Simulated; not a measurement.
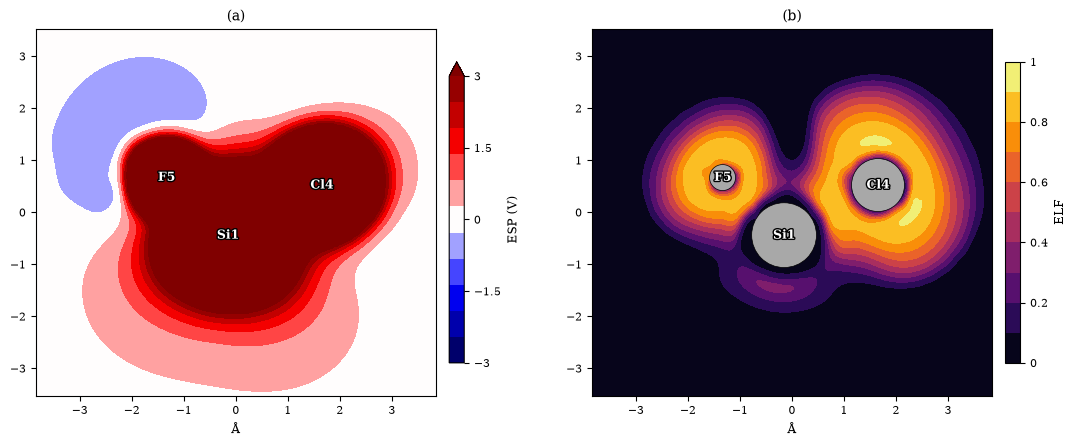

ClF$_{2}$HSi. (a) electrostatic potential; (b) ELF on the plane of atoms Cl4, Si1 and F5. Grey discs cover the atomic cores in the ELF map.

Method: RKS PBE/def2-SVP.

```xyz
5

Si    0.0062    0.0302   -0.0202
F    -0.0209    0.0144    1.5990
H     1.4094   -0.0003   -0.4975
Cl   -0.9951    1.6884   -0.6817
F    -0.7750   -1.2920   -0.5346
```

Q: What do the fields say about this system?

A: The section cuts through Si, Cl and F sites.
Si–F (1.62 Å): the ELF peaks at about 0.85 in the valence shell of F, 0.6 Å from its nucleus, and is about 0.50 at the midpoint.
Si–Cl (2.05 Å): the ELF peaks at about 0.85 between the atoms: a polar covalent bond.
The ELF also peaks beside Cl4 and F5, away from the bonds: lone-pair regions.
Outside the dense part of the molecule the potential is most negative (−0.6 V) near F5.

Run time: the PBE/def2-SVP relaxation behind this (5 atoms in its input) took 4 s on one thread of AMD EPYC 9R45 (Zen 5), with a peak memory of 0.15 GiB. The host was shared with other jobs. The program was a development build.
